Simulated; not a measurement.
# Zr2NS2 MXene monolayer in a perpendicular field

What dipole does a perpendicular field induce in the Zr2NS2 MXene monolayer? A positive field points along +c.

Program: an electronic-structure code. Level of theory: plane-wave DFT, PBE-D3(BJ), built-in PAW (set soft_1); PAW set soft_1, in the first sound run; inputs show where later runs differ. Results are calculated unless marked as measured.

### 1. Starting point

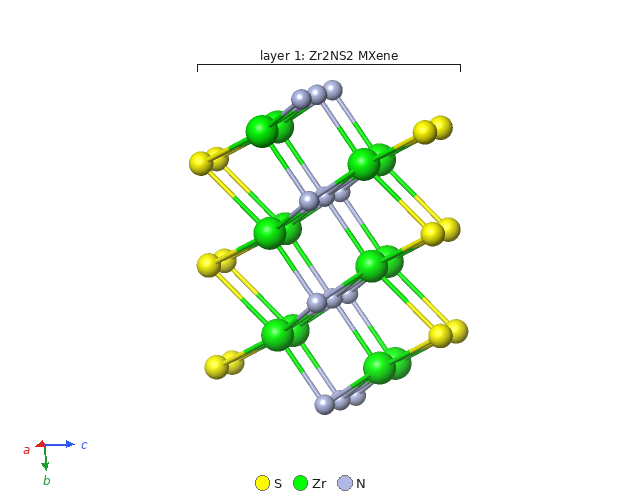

The starting structure, seen from the side, with the c axis across the page (sulfur yellow, zirconium green, nitrogen light blue). 2×3×1 cells are drawn. Some periodic images of atoms are drawn too.

The cell holds 5 atoms: 2 S, 2 Zr and 1 N. Cell: a = 3.217 Å, b = 3.217 Å, c = 43.448 Å, α = 90.0°, β = 90.0°, γ = 120.0°. Vacuum lies along c.

### 2. Relaxation

The starting cell is a guess, so the in-plane lattice and the atoms are relaxed first, with the slab cut off from its images along the normal.

Contents of input.yaml:

```yaml
crystal:
  lattice:
    - [3.2175, 0.0, 0.0]
    - [-1.60875, 2.7864367367, 0.0]
    - [0.0, 0.0, 43.4484494511]
  atoms:
    - { symbol: S, position: [0.3333333333, 0.6666666667, 0.4280935277] }
    - { symbol: Zr, position: [0.6666666667, 0.3333333333, 0.4707805504] }
    - { symbol: "N", position: [0.0, 0.0, 0.5] }
    - { symbol: Zr, position: [0.3333333333, 0.6666666667, 0.5292194496] }
    - { symbol: S, position: [0.6666666667, 0.3333333333, 0.5719064723] }
  periodic: [true, true, false]
kpoints:
  mp_grid: { grid: [12, 12, 1] }
hamiltonian:
  xc: pbe
  dispersion: d3bj
  pseudopotentials: { kind: paw, paw: { folder: soft_1 } }
scf:
  occupations: { method: fermi_dirac, width: 0.05 }
  convergence: { dr2_threshold: 1.0e-09 }
relax:
  f_tol: 0.004
  max_steps: 90
  cell: {}
output:
  write_potential: true
  write_density: true
  volumetric_format: npy
```

Started as:

```
$ dft run input.yaml --threads 4 --pin off --max-ram 6144MiB --backend cpu --events-out ev --progress --plain --runs-dir out
```

Numbers of over 12 decimals in the logs are rounded to 6 here.

The program printed:

```text
Warning: relax.cell: scf.convergence.dr2_threshold = 1e-9 eV is looser than the 1.8938525231e-10 eV advised for a relaxation that steers and ends on the stress (1e-10 eV for each atom of the cell: 5, times the square of relax.cell.stress_2d_tol = 0.05 N/m over 16.2 Å (the atoms' height at the walk's start and 5 Å past either face), 3.077e-2 GPa, over a crystal's default 0.05). What an SCF threshold leaves in a stress goes as its square root, and in the free energy as the threshold itself, and one threshold admits the most on a small cell: [figures from the program's tests cut] Set scf.convergence.dr2_threshold to 1.8938525231e-10 eV or tighter. [rest of the remark cut]
Engine: dft, aarch64-unknown-linux-gnu
Pseudopotentials: kind: paw
Pseudopotential: S, paw, valence charge 6, recommended cutoff 420 eV (normal), soft_1/S.paw
Pseudopotential: Zr, paw, valence charge 12, recommended cutoff 420 eV (normal), soft_1/Zr.paw
Pseudopotential: N, paw, valence charge 5, recommended cutoff 420 eV (normal), soft_1/N.paw
Functional definition: PBE
  parameter kappa = 0.804
  parameter beta = 0.066725
  exchange = pbe_x(kappa = kappa, mu = beta*pi^2/3)
  correlation = pbe_c(beta = beta)
Crystal: 5 atoms, lattice volume = 389.531 Å³
Basis set: ecut = 420 eV, 7717 PW (Γ), exchange–correlation on 48×48×600 points (8 copies of the dense FFT grid, shifted against one another)
Bands: 26, of which v1, the nominal top of the filled ones, is band 21 counted from 1 (20 counted from 0)
Symmetry: 12 space group operations
Space group: P-3m1 (ITA 164), of the structure as read, at distance tolerance 7.3e-5 Å
k-points: 19 of 144
Non-local potential: S, projectors of the file, l = 0: 2, l = 1: 2, l = 2: 1
Non-local potential: Zr, projectors of the file, l = 0: 3, l = 1: 2, l = 2: 2, l = 3: 1
Non-local potential: N, projectors of the file, l = 0: 2, l = 1: 2, l = 2: 1
PAW form: soft (Blöchl's): semilocal exchange-correlation on the pseudo side does not see the compensation charge
PAW one-centre angular grid: S, 110 points (default); XC on 64 Gauss nodes
PAW one-centre angular grid: Zr, 590 points (default); XC on 64 Gauss nodes
PAW one-centre angular grid: N, 110 points (default); XC on 64 Gauss nodes
Initial density: superposition of atomic densities (neutral atoms: chi_scale 0, normalization atom)
Initial wavefunctions: pseudopotential atomic-orbital guess
Functional: x = pbe(κ = 0.804, μ = 0.219515), c = pbe(β = 0.066725)
SCF iter   1: F=—  HF=-10566.942832 eV  |F-HF|=—  |Δ(HF+E_count)|=         —  Δρ=4.21e-2  dr2=1.20e1  ethr=3.10e-3  ⟨swp⟩=13.6  Hψ=4127  notcnv=0
preconditioner: auto → LDOS  [metal: Δε(μ)=0.017 eV  Ē_g=8.805 eV  σ=0.050 eV  W_gap=0.09  n_scr=24 (ndim 8)  ℏωp=9.4 eV  f_vac=0.764  D(μ)=2.68/eV (n_scr^D=14)  β→1.0]
SCF iter   2: F=—  HF=-10566.861663 eV  |F-HF|=—  |Δ(HF+E_count)|=   8.12e-2  Δρ=5.16e-2  dr2=1.40e1  ethr=3.10e-3  ⟨swp⟩=5.9  Hψ=1804  notcnv=0  defer=8
SCF iter   3: F=—  HF=-10564.238733 eV  |F-HF|=—  |Δ(HF+E_count)|=    2.62e0  Δρ=5.33e-3  dr2=7.71e-2  ethr=3.10e-3  ⟨swp⟩=4.7  Hψ=1506  notcnv=0  defer=11
SCF iter   4: F=—  HF=-10564.256383 eV  |F-HF|=—  |Δ(HF+E_count)|=   1.77e-2  Δρ=2.70e-3  dr2=4.15e-2  ethr=1.88e-4  ⟨swp⟩=3.4  Hψ=1409  notcnv=0  defer=12
SCF iter   5: F=—  HF=-10564.244919 eV  |F-HF|=—  |Δ(HF+E_count)|=   1.15e-2  Δρ=8.83e-4  dr2=2.91e-3  ethr=1.01e-4  ⟨swp⟩=3.7  Hψ=1067  notcnv=0  defer=12
SCF iter   6: F=—  HF=-10564.244923 eV  |F-HF|=—  |Δ(HF+E_count)|=   3.57e-6  Δρ=2.06e-4  dr2=1.00e-4  ethr=7.11e-6  ⟨swp⟩=3.1  Hψ=1024  notcnv=0  defer=12
SCF iter   7: F=—  HF=-10564.244959 eV  |F-HF|=—  |Δ(HF+E_count)|=   3.59e-5  Δρ=5.07e-5  dr2=1.82e-5  ethr=2.44e-7  ⟨swp⟩=3.9  Hψ=1291  notcnv=0  defer=12
SCF iter   8: F=—  HF=-10564.244915 eV  |F-HF|=—  |Δ(HF+E_count)|=   4.36e-5  Δρ=1.47e-5  dr2=7.24e-7  ethr=4.44e-8  ⟨swp⟩=2.9  Hψ=922  notcnv=0  defer=12
SCF iter   9: F=—  HF=-10564.244742 eV  |F-HF|=—  |Δ(HF+E_count)|=   1.73e-4  Δρ=4.12e-6  dr2=1.25e-7  ethr=1.77e-9  ⟨swp⟩=4.1  Hψ=1285  notcnv=0  defer=12
SCF iter  10: F=—  HF=-10564.244742 eV  |F-HF|=—  |Δ(HF+E_count)|=   1.90e-7  Δρ=8.73e-7  dr2=2.19e-9  ethr=3.05e-10  ⟨swp⟩=3.4  Hψ=1074  notcnv=0  defer=12
SCF iter  11: F=-10564.244742 eV  HF=-10564.244742 eV  |F-HF|=3.85e-9  |Δ(HF+E_count)|=   2.37e-8  Δρ=2.35e-7  dr2=1.54e-10  ethr=2.44e-12  ⟨swp⟩=14.3  Hψ=4696  notcnv=0
SCF 1 converged in 11 iterations: F = -10564.244742 eV  dr2 = 1.54e-10
  greatest PAW one-centre occupation: 0.997 electrons in one spin orbital (limit 2), on the Zr atom at site 3 (counted from 0), in its partial waves of l = 0
relax step   1: F+E_penalty+E_count = -10564.24474193 eV  Δ(F+E_penalty+E_count) = +0.000e0 eV  max|allowed force component| = 2.188e0 eV/Å  Δτ_max = 0.0000 Å  P = +10.806 N/m  Ω = 389.531 Å³  fix = [c, alpha, beta]  reactions: c +0.000 N/m  (11 SCF iters, accepted)
Crystal: 5 atoms, lattice volume = 408.808 Å³
Basis set: ecut = 420 eV, 8125 PW (Γ), exchange–correlation on 48×48×600 points (8 copies of the dense FFT grid, shifted against one another)
Initial density: handed on by an earlier stage of this run
Initial wavefunctions: those handed on with the density
iter 1 solved again at ethr=6.43e-4 eV; its pass at ethr=3.10e-3 eV (dr2=2.64e-1 eV) is discarded
SCF iter   1: F=—  HF=-10565.053208 eV  |F-HF|=—  |Δ(HF+E_count)|=         —  Δρ=6.07e-3  dr2=2.74e-1  ethr=6.43e-4  ⟨swp⟩=2.3  Hψ=5068  notcnv=0
preconditioner: auto → LDOS  [metal: Δε(μ)=0.068 eV  Ē_g=8.289 eV  σ=0.050 eV  W_gap=0.30  n_scr=24 (ndim 8)  ℏωp=9.2 eV  f_vac=0.780  D(μ)=1.96/eV (n_scr^D=12)  β→1.0]
SCF iter   2: F=—  HF=-10565.024204 eV  |F-HF|=—  |Δ(HF+E_count)|=   2.90e-2  Δρ=4.42e-3  dr2=1.17e-1  ethr=6.43e-4  ⟨swp⟩=4.3  Hψ=1266  notcnv=0
SCF iter   3: F=—  HF=-10564.996859 eV  |F-HF|=—  |Δ(HF+E_count)|=   2.73e-2  Δρ=7.28e-4  dr2=3.97e-3  ethr=2.84e-4  ⟨swp⟩=3.7  Hψ=1201  notcnv=0  defer=11
SCF iter   4: F=—  HF=-10564.996307 eV  |F-HF|=—  |Δ(HF+E_count)|=   5.52e-4  Δρ=1.89e-4  dr2=2.55e-4  ethr=9.69e-6  ⟨swp⟩=3.5  Hψ=1100  notcnv=0  defer=10
SCF iter   5: F=—  HF=-10564.996350 eV  |F-HF|=—  |Δ(HF+E_count)|=   4.29e-5  Δρ=4.89e-5  dr2=5.85e-6  ethr=6.21e-7  ⟨swp⟩=3.4  Hψ=1069  notcnv=0  defer=10
SCF iter   6: F=—  HF=-10564.996352 eV  |F-HF|=—  |Δ(HF+E_count)|=   1.59e-6  Δρ=1.05e-5  dr2=1.05e-6  ethr=1.43e-8  ⟨swp⟩=4.0  Hψ=1268  notcnv=0  defer=10
SCF iter   7: F=—  HF=-10564.996180 eV  |F-HF|=—  |Δ(HF+E_count)|=   1.72e-4  Δρ=2.19e-6  dr2=2.00e-8  ethr=2.55e-9  ⟨swp⟩=3.1  Hψ=886  notcnv=0  defer=10
[...]
SCF iter   7: F=—  HF=-10565.047581 eV  |F-HF|=—  |Δ(HF+E_count)|=   1.74e-4  Δρ=3.21e-6  dr2=5.13e-8  ethr=1.77e-9  ⟨swp⟩=3.3  Hψ=1092  notcnv=0
SCF iter   8: F=—  HF=-10565.047581 eV  |F-HF|=—  |Δ(HF+E_count)|=   2.03e-7  Δρ=8.67e-7  dr2=2.39e-9  ethr=1.25e-10  ⟨swp⟩=3.9  Hψ=1171  notcnv=0
SCF iter   9: F=-10565.047581 eV  HF=-10565.047581 eV  |F-HF|=3.94e-9  |Δ(HF+E_count)|=   3.87e-8  Δρ=1.71e-7  dr2=1.02e-10  ethr=2.44e-12  ⟨swp⟩=12.9  Hψ=4309  notcnv=0
SCF 3 converged in 9 iterations: F = -10565.047581 eV  dr2 = 1.02e-10
relax step   3: F+E_penalty+E_count = -10565.04758077 eV  Δ(F+E_penalty+E_count) = -5.140e-2 eV  max|allowed force component| = 1.275e0 eV/Å  Δτ_max = 0.1637 Å  P = -1.550 N/m  Ω = 448.551 Å³  energy of the carried Pulay correction = -5.317e-3 eV  fix = [c, alpha, beta]  reactions: c -0.000 N/m  (9 SCF iters, accepted)
[...]
relax step   4: F+E_penalty+E_count = -10565.16582820 eV  Δ(F+E_penalty+E_count) = -1.182e-1 eV  max|allowed force component| = 1.379e-1 eV/Å  Δτ_max = 0.1117 Å  P = -1.664 N/m  Ω = 440.805 Å³  energy of the carried Pulay correction = -4.662e-3 eV  fix = [c, alpha, beta]  reactions: c -0.000 N/m  (9 SCF iters, accepted)
[...]
relax step   5: F+E_penalty+E_count = -10565.17417618 eV  Δ(F+E_penalty+E_count) = -8.348e-3 eV  max|allowed force component| = 5.094e-2 eV/Å  Δτ_max = 0.0206 Å  P = -0.016 N/m  Ω = 437.251 Å³  energy of the carried Pulay correction = -4.357e-3 eV  fix = [c, alpha, beta]  reactions: c -0.000 N/m  (8 SCF iters, accepted)
[...]
relax step   6: F+E_penalty+E_count = -10565.17458476 eV  Δ(F+E_penalty+E_count) = -4.086e-4 eV  max|allowed force component| = 1.903e-3 eV/Å  Δτ_max = 0.0066 Å  P = -0.003 N/m  Ω = 436.755 Å³  energy of the carried Pulay correction = -4.315e-3 eV  fix = [c, alpha, beta]  reactions: c -0.000 N/m  (6 SCF iters, accepted)
[...]
relax step   7: F+E_penalty+E_count = -10565.18341920 eV  Δ(F+E_penalty+E_count) = -8.834e-3 eV  max|allowed force component| = 2.242e-3 eV/Å  Δτ_max = 0.0000 Å  P = +0.149 N/m  Ω = 436.755 Å³  fix = [c, alpha, beta]  reactions: c +0.000 N/m  stress off target by 1.49e-1 N/m on what of the cell is left free  SCF on the basis re-selected at this cell (its energy is not comparable with the rows above)  (5 SCF iters)
[...]
relax step   8: F+E_penalty+E_count = -10565.18343492 eV  Δ(F+E_penalty+E_count) = -1.571e-5 eV  max|allowed force component| = 3.162e-3 eV/Å  Δτ_max = 0.0017 Å  P = +0.001 N/m  Ω = 437.338 Å³  energy of the carried Pulay correction = -4.761e-5 eV  fix = [c, alpha, beta]  reactions: c +0.000 N/m  (5 SCF iters, accepted)
iter 1 solved again at ethr=5.28e-7 eV; its pass at ethr=3.10e-3 eV (dr2=2.16e-4 eV) is discarded
SCF iter   1: F=—  HF=-10565.183517 eV  |F-HF|=—  |Δ(HF+E_count)|=         —  Δρ=9.27e-6  dr2=2.30e-8  ethr=5.28e-7  ⟨swp⟩=5.9  Hψ=6333  notcnv=0
eigensolver tolerance schedule: the retry pair's looser diagonalisation over-reported the residual by 9410.09 of it (diagonalisation noise at an unbounded share of the residual, at the tolerance the schedule requests for it); recorded, not acted on — ethr = c·dr2/N_el stays at c = 1.0e-1
preconditioner: auto → LDOS  [metal: Δε(μ)=0.039 eV  Ē_g=8.063 eV  σ=0.050 eV  W_gap=0.19  n_scr=24 (ndim 8)  ℏωp=8.9 eV  f_vac=0.782  D(μ)=2.03/eV (n_scr^D=12)  β→1.0]
SCF iter   2: F=—  HF=-10565.183482 eV  |F-HF|=—  |Δ(HF+E_count)|=   3.46e-5  Δρ=2.50e-6  dr2=5.76e-8  ethr=5.61e-11  ⟨swp⟩=6.6  Hψ=2142  notcnv=0
SCF iter   3: F=—  HF=-10565.183482 eV  |F-HF|=—  |Δ(HF+E_count)|=   5.06e-9  Δρ=5.18e-7  dr2=1.63e-9  ethr=5.61e-11  ⟨swp⟩=3.7  Hψ=1121  notcnv=0
SCF iter   4: F=-10565.183482 eV  HF=-10565.183482 eV  |F-HF|=1.52e-9  |Δ(HF+E_count)|=   1.54e-9  Δρ=1.73e-7  dr2=1.82e-10  ethr=2.44e-12  ⟨swp⟩=18.6  Hψ=4876  notcnv=0
SCF 9 converged in 4 iterations: F = -10565.183482 eV  dr2 = 1.82e-10
relax step   9: F+E_penalty+E_count = -10565.18348208 eV  Δ(F+E_penalty+E_count) = -4.716e-5 eV  max|allowed force component| = 3.154e-3 eV/Å  Δτ_max = 0.0000 Å  P = +0.001 N/m  Ω = 437.338 Å³  fix = [c, alpha, beta]  reactions: c +0.000 N/m  stress off target by 6.43e-4 N/m on what of the cell is left free  SCF on the basis re-selected at this cell (its energy is not comparable with the rows above)  (4 SCF iters)
basis re-selected at this cell: Δ(F+E_penalty+E_count) = -4.716e-5 eV, ΔP = +0.000 N/m vs the last step (what re-selecting the basis moved, of the pressure what is left beyond the Pulay correction that the steps carried, after the strain that the cell walked since its last selection, with what the two solves' SCF thresholds leave and, on support functions, any second-order correction that the steps lacked; it is no m [...]
WARN: The output density's exchange-correlation potential varies sharply where the density is thin. Do not read a vacuum level from v_tot or v_xc, or from such a field of the output density. On a cell that repeats whose density bears no net charge and no dipole along the vacuum's axis use v_es (v_loc + v_h of the components); under efield.dipole_correction with no amplitude use v_es + v_field, which holds any externa [...]
SCF converged after 4 iterations
Free energy (F): -10565.183482 eV
Harris-Foulkes:  -10565.183482 eV  (|F-HF|=1.52e-9)
Internal energy: -10565.168056 eV  (E = F + TS)
E sigma→0 (E₀):  -10565.175769 eV
Entropy (-TS):   -0.015426 eV (-3.085 meV/atom)
Fermi energy:    -5.772926 eV
--- Per-component energies (eV) ---
  E_band       = -900.184102
  E_kinetic    = 974.499202
  E_local      = -132563.711401  (includes V_loc(G=0)·N_el)
  E_nonlocal   = 250.621927
  E_hartree    = 65637.880922
  E_xc         = -549.786808
  E_vxc        = -610.443502  (∫ρ·V_xc dr)
  E_paw        = -7271.781693  (= ΣΔE_a)
  E_vpaw       = -226.911690  (= ΣTr[D̂ρ^β])
  E_aug_tail   = 0.000783  (compensation charges beyond the density's cutoff)
  E_ewald      = 62958.686111
  E_disp       = -1.577098  (pairwise vdW)
  E_smearing   = -0.015426  (= −TS)
  E_closure    = 0.000000  (closes the sum)
  Σ components = -10565.183482   (vs F -10565.183482, Δ=0.00e0)
--- Forces (eV/Å), atoms counted from 1 ---
  atom   1  S      0.00000000     0.00000000    -0.00207092
  atom   2  Zr    -0.00000000    -0.00000000     0.00315401
  atom   3  N      0.00000000    -0.00000000     0.00000000
  atom   4  Zr    -0.00000000     0.00000000    -0.00315401
  atom   5  S      0.00000000    -0.00000000     0.00207092
  max |Σ_I F_I| component: 2.31e-18 eV/Å
--- 2D stress c σ (N/m, compression-positive) ---
        0.000643       0.000000       0.000000
        0.000000       0.000643       0.000000
        0.000000       0.000000       0.000000
  P = ½ c Tr σ = 0.0006 N/m
--- Band table (eV; the first three rows and the last of 19) ---
  k-point 0: bands = [... 17 lower, -7.5380, -6.4098, -6.4098, -5.2848, -5.2848, -4.8614, -3.8468, -3.4636, ... 1 higher]
  k-point 1: bands = [... 17 lower, -7.1346, -7.0013, -6.6831, -5.3444, -4.9760, -4.7168, -3.6732, -3.4851, ... 1 higher]
  k-point 2: bands = [... 17 lower, -7.5815, -7.1643, -7.0329, -5.7953, -4.5061, -4.3446, -3.6601, -3.0716, ... 1 higher]
  k-point 18: bands = [... 17 lower, -8.6768, -8.4603, -8.4603, -4.3707, -4.3707, -3.9044, -2.3455, -2.3455, ... 1 higher]
  the weakly bound empty levels are not read free of the cell's end (no_gap_told)
--- Relaxed structure (7 steps of the walk, 7 accepted, 2 SCFs on fresh bases) ---
  F+E_penalty+E_count = -10565.18348208 eV   max|allowed force component| = 3.154e-3 eV/Å   (the final SCF, on the basis selected at the relaxed cell)
  cell:  # Å, volume = 437.3379 Å³
    - [3.409228, 0, 0.0]
    - [-1.704614, 2.952478, 0.0]
    - [0.0, 0.0, 43.4484494511]
  atoms:
    - { symbol: S, position: [0.333333, 0.666667, 0.434127] }
    - { symbol: Zr, position: [0.666667, 0.333333, 0.470389] }
    - { symbol: N, position: [0, 0, 0.5] }
    - { symbol: Zr, position: [0.333333, 0.666667, 0.529611] }
    - { symbol: S, position: [0.666667, 0.333333, 0.565873] }
```

It took 29 s on 4 threads of Arm Neoverse V2, shared host; peak memory 0.8 GiB; 1.8 min of CPU time.

Relaxation path:

| step | energy less that of the first step (eV) | largest force component (eV/Å) | volume (Å³) |
| --- | --- | --- | --- |
| 1 | 0.0000 | 2.1875 | 389.53 |
| 2 | -0.7514 | 0.5112 | 408.81 |
| 3 | -0.8028 | 1.2745 | 448.55 |
| 4 | -0.9211 | 0.1379 | 440.80 |
| 5 | -0.9294 | 0.0509 | 437.25 |
| 6 | -0.9298 | 0.0019 | 436.75 |
| 7* | -0.9387 | 0.0022 | 436.75 |
| 8 | -0.9387 | 0.0032 | 437.34 |
| 9* | -0.9387 | 0.0032 | 437.34 |

Relaxation steps marked * repeat the geometry before them on a plane-wave basis chosen anew for their cell, so energy and pressure can jump there.

Forces are held to the 12 operations that the run works with; a distortion that breaks them can't arise in this run.

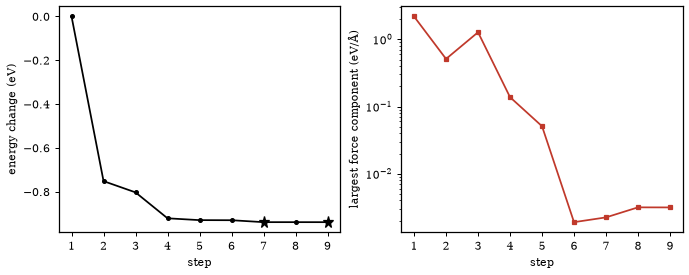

Energy and largest force along the relaxation. Stars mark steps on a basis chosen anew.

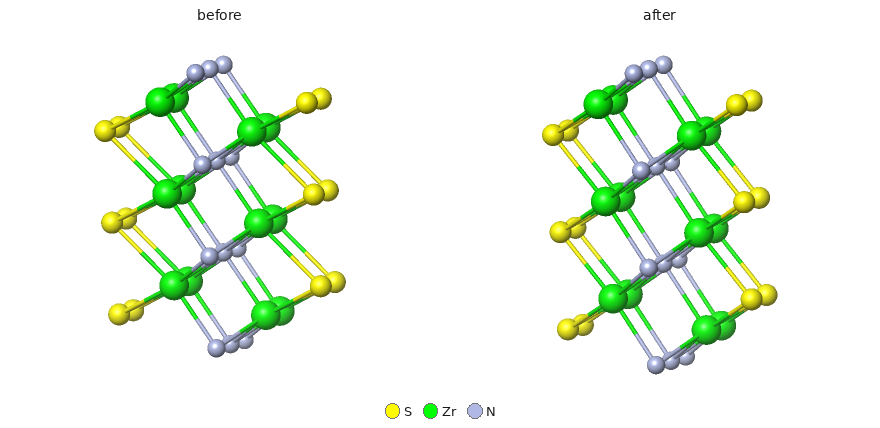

The structure before and after the relaxation, drawn at the same scale.

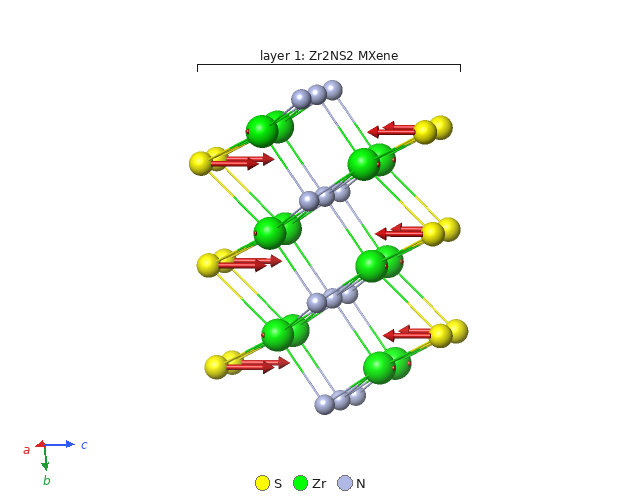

Displacements in the relaxation, exaggerated, measured against the changing cell; the longest in the cell stands for 0.26 Å. 2×3×1 cells are drawn. Some periodic images of atoms are drawn too.

| cell as run | before | after | change |
| --- | --- | --- | --- |
| a (Å) | 3.217 | 3.409 | +6.0 % |
| b (Å) | 3.217 | 3.409 | +6.0 % |

The atoms that moved most (Å, along periodic axes as changes of fractional coordinates times the final cell, across vacuum about the mean position):

| atom | dx | dy | dz | length |
| --- | --- | --- | --- | --- |
| S1 | 0.000 | 0.000 | 0.262 | 0.262 |
| S5 | 0.000 | 0.000 | -0.262 | 0.262 |
| Zr4 | 0.000 | 0.000 | 0.017 | 0.017 |
| Zr2 | 0.000 | 0.000 | -0.017 | 0.017 |

Final coordinates:

```xyz
5
Lattice="3.4092 0.0000 0.0000 -1.7046 2.9525 0.0000 0.0000 0.0000 43.4484" Properties=species:S:1:pos:R:3
S     0.0000    1.9683   18.8621
Zr    1.7046    0.9842   20.4377
N     0.0000    0.0000   21.7242
Zr    0.0000    1.9683   23.0108
S     1.7046    0.9842   24.5863
```

This step gave:

```
energy at zero smearing : -10565.1758 eV
```

The lattice constant a goes from 3.217 to 3.409 Å.

[end of part 1 of 3]

[Logs are printed without paths, hosts, clocks, repeated set-up lines and the standing remarks that a program may print on its own settings, such as how far it seeks lower states.]

[Hosts, paths, dates, database ids (printed as entryN), source tags and the programs' standing remarks are cut or masked in the printed files.]

[Maps of the electrostatic potential energy from the program leave out the sawtooth potential of an applied field or a dipole correction, so their vacuum need not be flat; planar profiles and work functions include it.]
